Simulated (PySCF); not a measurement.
## NMR shielding calculation, with input and output: Si2PNH8

Si2PNH8, SMILES N[SiH2]P[SiH3], computed with GIAO BHandHLYP/pcSseg-1 NMR shielding, non-relativistic, IEF-PCM chloroform (PySCF 2.14.0).

The geometry comes from this level: GFN2-xTB. It belongs to a series of runs on one base structure; here: solvent chloroform; BHandHLYP/pcSseg-1. Figures and captions count atoms from 1; the log counts them from 0 in places.

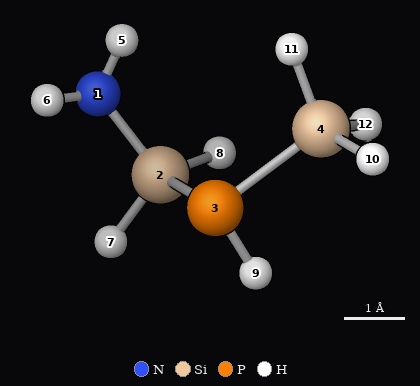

*The input geometry (ball-and-stick view, seen at a tilt; atoms are numbered from 1 in the order of the input).*

Bond lengths as drawn: H–N 1.01 Å, H–P 1.38 Å, H–Si 1.46 to 1.47 Å, N–Si 1.72 Å and P–Si 2.22 to 2.25 Å.

**Summary**

| quantity | value |
| --- | --- |
| outcome | converged |
| total energy | −979.845881 hartree |
| HOMO | −7.96 eV |
| LUMO | 1.09 eV |
| dipole moment | 0.82 D |
| isotropic shielding, N | 260.5 ppm |
| isotropic shielding, Si | 382.1 to 431.9 ppm |
| isotropic shielding, P | 627.4 ppm |
| isotropic shielding, H | 26.9 to 31.8 ppm |
| hardware | 1 CPU thread, shared host |
| wall time | 13 s |
| peak memory | 0.72 GiB |

Settings noted for this run: solvent chloroform; BHandHLYP/pcSseg-1.

**The input**
```
{"job": {"kind": "nmr", "xc": "BHandHLYP", "basis": "pcSseg-1", "solvent": "chloroform", "pop": false}, "charge": 0, "multiplicity": 1}
N      2.195899     0.468478     0.709549
Si     1.198795    -0.745146    -0.002553
P     -0.483522     0.116336    -1.227728
Si    -2.056798     0.475990     0.302603
H      1.798068     1.051976     1.429077
H      2.752479     1.039155     0.092364
H      2.053676    -1.490575    -0.923951
H      0.724634    -1.559315     1.119435
H     -0.976587    -1.102817    -1.643019
H     -3.313879     0.695917    -0.410784
H     -1.663272     1.677463     1.040888
H     -2.228295    -0.628148     1.252812
```

The first line tells a small driver script what to run in PySCF; the rest is the geometry in Å.

Launched with:
```bash
OMP_NUM_THREADS=1 python <driver script> task.json out
```

**The program's output**
```
coarse grid: 10896 points
cycle   1  E = -979.8010614837  dE =  2.806e-02  |g| = 3.663e-01  |ddm| = 2.998e+00
cycle   2  E = -979.8120520895  dE = -1.099e-02  |g| = 3.320e-01  |ddm| = 5.920e-01
cycle   3  E = -979.8347435384  dE = -2.269e-02  |g| = 4.028e-02  |ddm| = 2.732e-01
cycle   4  E = -979.8351342968  dE = -3.908e-04  |g| = 1.220e-02  |ddm| = 5.361e-02
cycle   5  E = -979.8351738140  dE = -3.952e-05  |g| = 2.274e-03  |ddm| = 1.955e-02
cycle   6  E = -979.8351751988  dE = -1.385e-06  |g| = 3.257e-04  |ddm| = 3.960e-03
final grid: 89752 points
cycle   7  E = -979.8458803895  dE = -4.250e-06  |g| = 2.172e-03  |ddm| = 8.789e-03
cycle   8  E = -979.8458805229  dE = -1.334e-07  |g| = 2.064e-03  |ddm| = 3.620e-03
cycle   9  E = -979.8458813611  dE = -8.382e-07  |g| = 1.985e-04  |ddm| = 1.512e-03
cycle  10  E = -979.8458813699  dE = -8.823e-09  |g| = 4.502e-05  |ddm| = 2.719e-04
cycle  11  E = -979.8458813708  dE = -8.433e-10  |g| = 8.647e-06  |ddm| = 1.039e-04
```

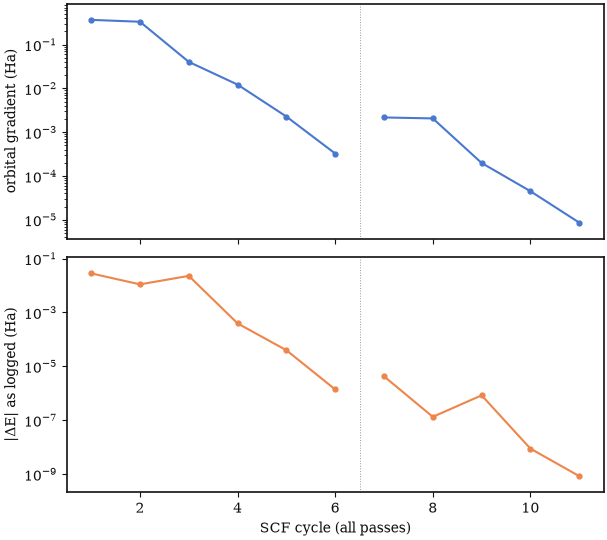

*Convergence of the self-consistent field: orbital gradient and size of the energy change against the SCF cycle. The dotted line marks the change from a coarse to the final integration grid.*

The first 6 cycles use a coarse grid, the final grid takes over at cycle 7, and the field converges after 11 cycles in all.

```
converged SCF energy = -979.8458813708

GIAO shielding tensors (ppm)
atom      isotropic    diamagn.    paramagn.     s11        s22        s33       span
  0 N      260.497     319.317     -58.820    237.303    255.268    288.920     51.617
  1 Si     382.133     878.526    -496.393    330.377    395.715    420.305     89.927
  2 P      627.372     970.599    -343.227    557.610    599.858    724.649    167.039
  3 Si     431.872     879.324    -447.452    389.550    440.250    465.816     76.265
  4 H       31.378      32.376      -0.998     23.773     28.223     42.138     18.365
  5 H       31.411      30.609       0.802     24.106     27.066     43.062     18.956
  6 H       26.965      29.568      -2.603     22.741     25.803     32.352      9.611
  7 H       26.914      30.339      -3.425     22.621     26.370     31.752      9.132
  8 H       31.827      32.463      -0.635     26.079     27.996     41.408     15.329
  9 H       27.927      29.344      -1.416     24.098     25.650     34.033      9.935
 10 H       28.115      30.340      -2.225     24.680     26.196     33.469      8.789
 11 H       27.899      29.933      -2.034     24.229     26.058     33.409      9.180
```

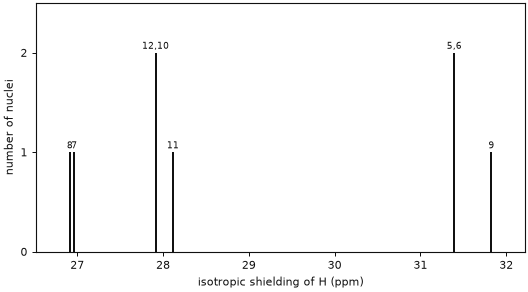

*Isotropic shieldings of the hydrogen nuclei in this fixed geometry, labelled by atom number; shielding grows to the right, so chemical shift grows to the left.*

The least shielded is H8 (26.9 ppm), the most shielded H9 (31.8 ppm).

Hardware: one thread of Arm Neoverse N1. The machine was shared with other jobs.
